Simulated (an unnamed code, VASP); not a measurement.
# Si10HF (F-terminated Si(111)): VASP beside the unnamed code, part 3 of 3

Wanted: the spread between two codes on one cell, functional and k mesh. Of the first pair: The structure shown is the end of the VASP relaxation below. Valence electrons are named where the data sets of a main pair hold unlike numbers.

VASP 6.6.1 and the unnamed code.

So far: Starting point; VASP: relaxation, PBE; the unnamed code: single point, PBE; Side by side; Other set-ups; VASP: band structure, PBE.

## (7) the unnamed code: band structure, PBE

Level of this step: the unnamed code beside VASP: Kohn-Sham DFT, plane waves, PBE (unnamed code).

The same cell, functional, mesh and smearing now go to the unnamed code, which takes its cutoff from its data sets.

File input.yaml:

```yaml
crystal:
  lattice:
    - [3.8676508605, 0.0, 0.0]
    - [1.9338254302, 3.3494838981, 0.0]
    - [0.0, 0.0, 32.5511757411]
  atoms:
    - { symbol: Si, position: [0.33333333, 0.33333333, 0.2917377087] }
    - { symbol: Si, position: [0.66666667, 0.66666667, 0.3151704896] }
    - { symbol: Si, position: [0.66666667, 0.66666667, 0.3878479086] }
    - { symbol: Si, position: [0.0, 0.0, 0.4121970857] }
    - { symbol: Si, position: [0.0, 0.0, 0.4850481871] }
    - { symbol: Si, position: [0.33333333, 0.33333333, 0.5094629978] }
    - { symbol: Si, position: [0.33333333, 0.33333333, 0.5823020991] }
    - { symbol: Si, position: [0.66666667, 0.66666667, 0.6065779981] }
    - { symbol: Si, position: [0.66666667, 0.66666667, 0.6794799372] }
    - { symbol: Si, position: [0.0, 0.0, 0.7027387779] }
    - { symbol: H, position: [0.33333333, 0.33333333, 0.2455375113] }
    - { symbol: F, position: [0.0, 0.0, 0.752714469] }
hamiltonian:
  xc: pbe
  pseudopotentials: { kind: paw }
kpoints:
  mp_grid: { grid: [9, 9, 1] }
  band_path:
    path:
      - [0.0, 0.0, 0.0]
      - [0.0, -0.03846, 0.0]
      - [0.0, -0.07692, 0.0]
      - [0.0, -0.15385, 0.0]
      - [0.0, -0.19231, 0.0]
      - [0.0, -0.26923, 0.0]
      - [0.0, -0.30769, 0.0]
      - [0.0, -0.34615, 0.0]
      - [0.0, -0.42308, 0.0]
      - [0.0, -0.46154, 0.0]
      - [0.0, -0.5, 0.0]
      - [0.02564, -0.48718, 0.0]
      - [0.05128, -0.47436, 0.0]
      - [0.10256, -0.44872, 0.0]
      - [0.12821, -0.4359, 0.0]
      - [0.17949, -0.41026, 0.0]
      - [0.20513, -0.39744, 0.0]
      - [0.25641, -0.37179, 0.0]
      - [0.28205, -0.35897, 0.0]
      - [0.30769, -0.34615, 0.0]
      - [0.33333, -0.33333, 0.0]
      - [0.30769, -0.30769, 0.0]
      - [0.25641, -0.25641, 0.0]
      - [0.23077, -0.23077, 0.0]
      - [0.20513, -0.20513, 0.0]
      - [0.15385, -0.15385, 0.0]
      - [0.12821, -0.12821, 0.0]
      - [0.07692, -0.07692, 0.0]
      - [0.05128, -0.05128, 0.0]
      - [0.0, 0.0, 0.0]
    npoints: 1
scf:
  occupations: { method: gaussian, width: 0.03 }
  n_extra_bands: 12
efield:
  axis: 3
  dipole_correction: true
  ramp_width: 0.04
output:
  forces: true
  eigenvalues: true
```

The run is started by

```
$ dft run input.yaml --threads 4 --pin off --max-ram 9216MiB --backend cpu --events-out ev --progress --plain --runs-dir out
```

Numbers of over 12 decimals in the logs are rounded to 6 here.

Log:

```text
[...]
Crystal: 12 atoms, lattice volume = 421.689 Å³
Basis set: ecut = 420 eV, 8305 PW (Γ), exchange–correlation on 54×54×450 points (8 copies of the dense FFT grid, shifted against one another)
Bands: 36, of which v1, the nominal top of the filled ones, is band 24 counted from 1 (23 counted from 0)
Symmetry: 6 space group operations
[...]
k-point 1: bands = [... 20 lower, -0.5749, -0.4918, -0.1865, 0.0837, 2.2467, 2.4656, 2.5135, 2.7072, ... 8 higher]
  k-point 2: bands = [... 20 lower, -1.0552, -0.7863, -0.6206, -0.3204, 1.7224, 1.9669, 2.2664, 2.6370, ... 8 higher]
  k-point 11: bands = [... 20 lower, -2.1872, -2.0918, -1.9737, -1.7220, 2.0890, 2.3453, 2.4451, 3.0695, ... 8 higher]
[key lines of the parts left out:]
SCF converged after 9 iterations
Free energy (F): -7182.957518 eV
Fermi energy:    0.674311 eV
Dipole field:    D = -0.061615 V/Å  (p = -0.143588 e·Å, saw-weighted, corrected)
Work function:   Φ+ = 6.2348 eV   Φ− = 4.2290 eV
```

The job ended after 22 s (4 threads of Arm Neoverse N1, shared host; peak memory 0.82 GiB; 85 s of CPU time).

## (8) Differences

The two programs side by side:

```
                     quantity  unnamed  VASP  difference
gap over the path points (eV)   0.837  0.840      -0.003
```

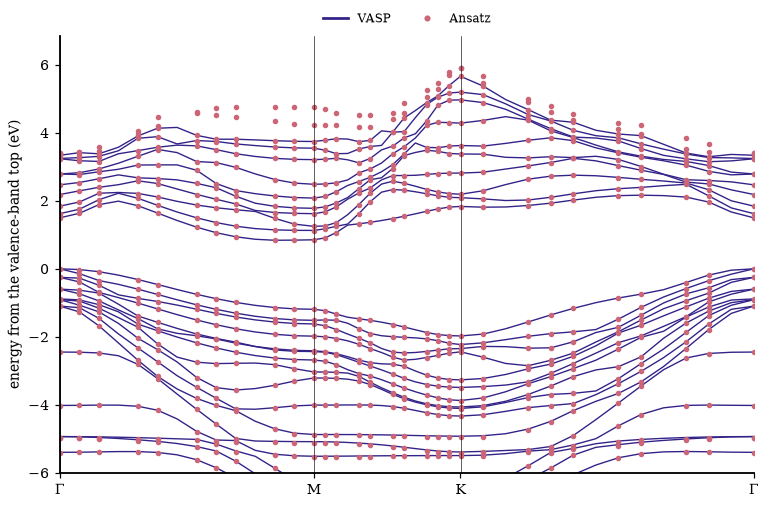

Bands from VASP (lines) and levels from the unnamed code (dots). Dots without a line are higher empty bands that the VASP plot leaves out.

Levels at points of the path, from each program's valence-band top (eV; 4 filled, then empty):

```
k (reciprocal lattice)                                 unnamed                                    VASP
     0.000 0.000 0.000    -0.25 -0.25 0.00 0.00 1.50 1.62 1.84    -0.25 -0.25 0.00 0.00 1.50 1.62 1.84
    0.000 -0.038 0.000  -0.39 -0.27 -0.14 -0.02 1.63 1.75 1.96  -0.38 -0.27 -0.14 -0.02 1.63 1.75 1.96
    0.000 -0.077 0.000  -0.69 -0.48 -0.34 -0.08 1.89 2.03 2.22  -0.69 -0.48 -0.34 -0.08 1.89 2.03 2.22
    0.000 -0.154 0.000  -1.01 -0.87 -0.60 -0.32 1.85 2.07 2.21  -1.01 -0.87 -0.60 -0.32 1.85 2.07 2.22
    0.000 -0.192 0.000  -1.18 -0.96 -0.76 -0.46 1.64 1.86 2.11  -1.18 -0.96 -0.75 -0.46 1.64 1.87 2.11
    0.000 -0.269 0.000  -1.51 -1.19 -1.06 -0.75 1.22 1.50 1.87  -1.50 -1.19 -1.06 -0.75 1.23 1.50 1.88
    0.000 -0.308 0.000  -1.65 -1.31 -1.19 -0.88 1.06 1.36 1.79  -1.64 -1.31 -1.19 -0.88 1.06 1.36 1.80
    0.000 -0.346 0.000  -1.76 -1.42 -1.31 -0.99 0.94 1.25 1.73  -1.76 -1.42 -1.30 -0.99 0.94 1.25 1.74
    0.000 -0.423 0.000  -1.93 -1.57 -1.46 -1.14 0.84 1.14 1.48  -1.93 -1.57 -1.46 -1.14 0.84 1.15 1.48
    0.000 -0.462 0.000  -1.97 -1.61 -1.50 -1.18 0.84 1.13 1.31  -1.97 -1.61 -1.50 -1.18 0.84 1.13 1.31
```

At this near-relaxed geometry the largest component of a force difference is 192 meV/Å. Among the levels compared at these points, filled levels agree within 5 meV and empty ones within 5 meV. With vacuum in the cell, a pressure given here is an average over mostly empty space and none of the material.

## (9) Outcome

```yaml
r_m_s_force_difference_single_point_pbe: 45 meV/Å
r_m_s_force_difference_band_structure_pbe: 45 meV/Å
```

**Reading.** The r.m.s. force difference is 45 meV/Å (single point, PBE), beyond the 12 meV/Å picked in this series as the mark of a large difference. Single point, PBE, norm-conserving potentials (cutoff 1320 eV): the difference in gap on the k mesh goes from -0.0026 to -0.0056 eV. What causes the difference of the band structure, PBE pair stays open here. 3 further runs of this series are not shown here. Such differences can come from data sets, numerical settings and the points named under the comparisons, not from the functional's error against experiment.

[Lines on the potential files, build, host, timing and source positions are cut from VASP's logs without a mark.]

[Logs are printed without paths, hosts, clocks, repeated set-up lines and the standing remarks that a program may print on its own settings, such as how far it seeks lower states.]

[Hosts, paths, dates, database ids (printed as entryN), source tags and the programs' standing remarks are cut or masked in the printed files.]
